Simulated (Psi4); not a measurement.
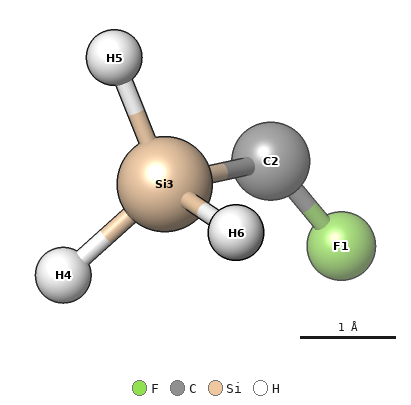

Fig. 1: The input geometry (ball-and-stick view, seen at a tilt; atoms are numbered from 1 in the order of the input). Bond lengths as drawn: C–F 1.32 Å, C–Si 1.84 Å and H–Si 1.46 to 1.47 Å.

CH$_{3}$FSi: field calculation

CH$_{3}$FSi, multiplicity 3, computed with ZAPT2/cc-pVDZ, ROHF, in an applied electric field (Psi4 1.11).

The run did not end well. The geometry comes from this level: GFN2-xTB.

## The input (ch3fsi.py)
```python
import psi4

psi4.set_memory('1600 MB')
psi4.set_num_threads(1)
psi4.core.set_output_file('output.dat', False)

mol = psi4.geometry("""
0 3
F      0.224090    -1.972460     1.187430
C      0.716820    -1.061660     0.372510
Si    -0.092860     0.468300    -0.264490
H     -1.296310     0.138890    -1.040580
H      0.933630     1.077090    -1.098720
H     -0.485360     1.349840     0.843840
symmetry c1
no_reorient
no_com
""")

psi4.set_options({
    'basis': 'cc-pVDZ',
    'reference': 'rohf',
    'scf_type': 'df',
    'freeze_core': True,
    'perturb_h': True,
    'perturb_with': 'dipole',
    'perturb_dipole': [0.0, 0.0, 0.002],
})

result, w = psi4.energy('zapt2', molecule=mol, return_wfn=True)
print(f'total energy {result:.8f} hartree = {result * 27.211386:.5f} eV')
for k, v in sorted(psi4.core.scalar_variables().items()):
    print(f'{k:45s} {v:18.10f}')
```

Run on 1 thread of Intel Xeon (Sapphire Rapids), 16 GiB of memory available, shared host.

Launch command:
```bash
python ch3fsi.py
```

## Output
```
=> Loading Basis Set <=

    Name: CC-PVDZ
    Role: ORBITAL
    Keyword: BASIS

         ---------------------------------------------------------
                                   SCF
                             ROHF Reference
                        1 Threads,   1525 MiB Core
         ---------------------------------------------------------

  ==> Geometry <==

    Molecular point group: c1
    Full point group: C1

    Geometry (in Angstrom), charge = 0, multiplicity = 3:

       Center              X                  Y                   Z               Mass
    ------------   -----------------  -----------------  -----------------  -----------------
         F            0.224090000000    -1.972460000000     1.187430000000    18.998403162730
         C            0.716820000000    -1.061660000000     0.372510000000    12.000000000000
         SI          -0.092860000000     0.468300000000    -0.264490000000    27.976926534650
         H           -1.296310000000     0.138890000000    -1.040580000000     1.007825032230
         H            0.933630000000     1.077090000000    -1.098720000000     1.007825032230
         H           -0.485360000000     1.349840000000     0.843840000000     1.007825032230

  Running in c1 symmetry.

  Rotational constants: A =      1.67460  B =      0.12675  C =      0.12274 [cm^-1]
  Rotational constants: A =  50203.35363  B =   3799.83482  C =   3679.56556 [MHz]
  Nuclear repulsion =   92.531383241710074

  Charge       = 0
  Multiplicity = 3
  Electrons    = 32
  Nalpha       = 17
  Nbeta        = 15

  ==> Algorithm <==

  SCF Algorithm Type is DF.
  DIIS enabled.
  MOM disabled.
  Fractional occupation disabled.
  Guess Type is SAD.
  Energy threshold   = 1.00e-08
  Density threshold  = 1.00e-08
  Integral threshold = 1.00e-12

  ==> Primary Basis <==

  Basis Set: CC-PVDZ
    Blend: CC-PVDZ
    Number of shells: 29
    Number of basis functions: 61
    Number of Cartesian functions: 64
    Spherical Harmonics?: true
    Max angular momentum: 2

   => Loading Basis Set <=

    Name: (CC-PVDZ AUX)
    Role: JKFIT
    Keyword: DF_BASIS_SCF

  ==> Integral Setup <==

  DFHelper Memory: AOs need 0.010 GiB; user supplied 1.118 GiB.
  SCF_SUBTYPE=INCORE selected. In-core MEM_DF algorithm will be used.
  Using in-core AOs.

  ==> MemDFJK: Density-Fitted J/K Matrices <==

    J tasked:                   Yes
    K tasked:                   Yes
    wK tasked:                   No
    Memory [MiB]:              1144
    Algorithm:                 Core
    Schwarz Cutoff:           1E-12
    Mask sparsity (%):       0.0537
    Fitting Condition:        1E-10

   => Auxiliary Basis Set <=

  Basis Set: (CC-PVDZ AUX)
    Blend: CC-PVDZ-JKFIT
    Number of shells: 111
    Number of basis functions: 321
    Number of Cartesian functions: 367
    Spherical Harmonics?: true
    Max angular momentum: 3

  Perturbing V by 0.002000 mu(z).
  Minimum eigenvalue in the overlap matrix is 8.9889644857E-03.
  Reciprocal condition number of the overlap matrix is 2.2441059751E-03.
    Using symmetric orthogonalization.

  ==> Pre-Iterations <==

  SCF Guess: Superposition of Atomic Densities via on-the-fly atomic UHF (no occupation information).

   -------------------------
    Irrep   Nso     Nmo
   -------------------------
     A         61      61
   -------------------------
    Total      61      61
   -------------------------

  ==> Iterations <==

                           Total Energy        Delta E     RMS |[F,P]|

   @DF-ROHF iter SAD:  -427.04791987451574   -4.27048e+02   0.00000e+00
   @DF-ROHF iter   1:  -427.81529052070493   -7.67371e-01   2.88614e-03 DIIS
   @DF-ROHF iter   2:  -427.86888280201231   -5.35923e-02   1.01354e-03 DIIS
   @DF-ROHF iter   3:  -427.87428946285559   -5.40666e-03   5.38315e-04 DIIS
   @DF-ROHF iter   4:  -427.87557861040773   -1.28915e-03   1.71005e-04 DIIS
   @DF-ROHF iter   5:  -427.87572228604790   -1.43676e-04   4.03519e-05 DIIS
   @DF-ROHF iter   6:  -427.87573503265185   -1.27466e-05   1.45210e-05 DIIS
   @DF-ROHF iter   7:  -427.87573656698714   -1.53434e-06   4.19295e-06 DIIS
   @DF-ROHF iter   8:  -427.87573674612418   -1.79137e-07   1.01171e-06 DIIS
   @DF-ROHF iter   9:  -427.87573675535168   -9.22751e-09   2.54371e-07 DIIS
   @DF-ROHF iter  10:  -427.87573675589624   -5.44560e-10   6.00520e-08 DIIS
   @DF-ROHF iter  11:  -427.87573675592375   -2.75122e-11   1.39232e-08 DIIS
   @DF-ROHF iter  12:  -427.87573675592512   -1.36424e-12   3.66912e-09 DIIS
  Energy and wave function converged.

  ==> Post-Iterations <==

    Orbital Energies [Eh]
    ---------------------

    Doubly Occupied:

       1A    -68.799819     2A    -26.327253     3A    -11.310558
       4A     -6.150745     5A     -4.257101     6A     -4.256579
       7A     -4.256319     8A     -1.645527     9A     -0.886809
      10A     -0.759433    11A     -0.697908    12A     -0.694205
      13A     -0.584035    14A     -0.504313    15A     -0.500164

    Singly Occupied:

      16A     -0.156007    17A     -0.110297

    Virtual:

      18A      0.152973    19A      0.177702    20A      0.205801
      21A      0.237448    22A      0.313617    23A      0.402906
      24A      0.405129    25A      0.481255    26A      0.531746
      27A      0.552312    28A      0.589252    29A      0.599578
      30A      0.636158    31A      0.652929    32A      0.748819
      33A      0.759221    34A      0.788821    35A      1.054955
      36A      1.114501    37A      1.119580    38A      1.150402
      39A      1.364532    40A      1.406295    41A      1.411555
      42A      1.434684    43A      1.470713    44A      1.600692
      45A      1.601665    46A      1.705493    47A      1.756852
      48A      1.763220    49A      1.855653    50A      1.932091
      51A      1.947684    52A      2.124427    53A      2.145640
      54A      2.268980    55A      2.346453    56A      2.612746
      57A      3.968043    58A      3.969282    59A      4.191802
      60A      4.219478    61A      4.523371

    Final Occupation by Irrep:
              A
    DOCC [    15 ]
    SOCC [     2 ]
    NA   [    17 ]
    NB   [    15 ]

  @DF-ROHF Final Energy:  -427.87573675592512

   => Energetics <=

    Nuclear Repulsion Energy =             92.5313832417100741
    One-Electron Energy =                -776.6929759421649351
    Two-Electron Energy =                 256.2858559445297146
    Total Energy =                       -427.8757367559251747

Computation Completed

Properties will be evaluated at   0.000000,   0.000000,   0.000000 [a0]

Properties computed using the SCF density matrix

 Multipole Moments:

 ------------------------------------------------------------------------------------
     Multipole            Electronic (a.u.)      Nuclear  (a.u.)        Total (a.u.)
 ------------------------------------------------------------------------------------

 L = 1.  Multiply by 2.5417464519 to convert [e a0] to [Debye]
 Dipole X            :         -7.9204309            7.8794965           -0.0409343
 Dipole Y            :         28.8312246          -28.3460431            0.4851816
 Dipole Z            :        -15.3288153           14.9734528           -0.3553625
 Magnitude           :                                                    0.6027929

 ------------------------------------------------------------------------------------

	total time  =          1 seconds =       0.02 minutes
 MINTS: Wrapper to libmints.

   Calculation information:
      Number of threads:                 1
      Number of atoms:                   6
      Number of AO shells:              29
      Number of SO shells:              29
      Number of primitives:            109
      Number of atomic orbitals:        64
      Number of basis functions:        61

      Number of irreps:                  1
      Integral cutoff                 1.00e-12
      Number of functions per irrep: [  61 ]

 OEINTS: Overlap, kinetic, potential, dipole, and quadrupole integrals
         stored in file 35.

      Computing two-electron integrals...done
      Computed 1702013 non-zero two-electron integrals.
        Stored in file 33.

         ---------------------------------------------------------
                          Configuration Interaction
                            (a 'D E T C I' module)

         ---------------------------------------------------------

Warning: iopen=0,opentype!=closed. Making iopen=1

   ==> Parameters <==

    EX LEVEL       =       18      H0 BLOCKSIZE  =        1
    VAL EX LEVEL   =        0      H0 GUESS SIZE =        1
    H0COUPLINGSIZE =        0      H0 COUPLING   =       NO
    MAXITER        =       24      NUM PRINT     =       20
    NUM ROOTS      =        1      ICORE         =        1
    PRINT LVL      =        1      FCI           =      YES
    R CONV         = 1.00e-04      MIXED         =      YES
    E CONV         = 1.00e-06      MIXED4        =      YES
    R4S            =       NO      REPL OTF      =       NO
    DIAG METHOD    =      SEM      FOLLOW ROOT   =        0
    PRECONDITIONER = DAVIDSON      UPDATE        = DAVIDSON
    S              =   1.0000      Ms0           =       NO
    GUESS VECTOR   =     UNIT      OPENTYPE      = HIGHSPIN
    COLLAPSE SIZE  =        1      HD AVG        = ORB_ENER
MPN options:
    MPN            =      YES      MPN SCHMIDT   =       NO
    ZAPTN          =      YES      MPN WIGNER    =      YES
    PERT Z         =   1.0000
    MAX NUM VECS   =        2      REF SYM       =     AUTO
    IOPEN        =      YES

    EX ALLOW       =  1  1  1  1  1  1  1  1  1  1  1  1  1  1  1  1  1  1
    STATE AVERAGE  =  0(1.00)

   ==> CI Orbital and Space information <==

   ------------------------------------
               Space    Total     A
   ------------------------------------
                 Nso       61    61
                 Nmo       61    61
               Ndocc       15    15
               Nsocc        2     2
   ------------------------------------
              CI Spaces
   ------------------------------------
        Dropped DOCC        7     7
              Active       54    54
        Dropped UOCC        0     0
   ------------------------------------

   ==> Setting up CI strings <==
```

## Outcome

| quantity | value |
| --- | --- |
| outcome | stopped at the time limit |
| wall time | 90 s |
| peak memory | 0.23 GiB |

## What went wrong

The run was cut off by its time limit, so the output is incomplete.
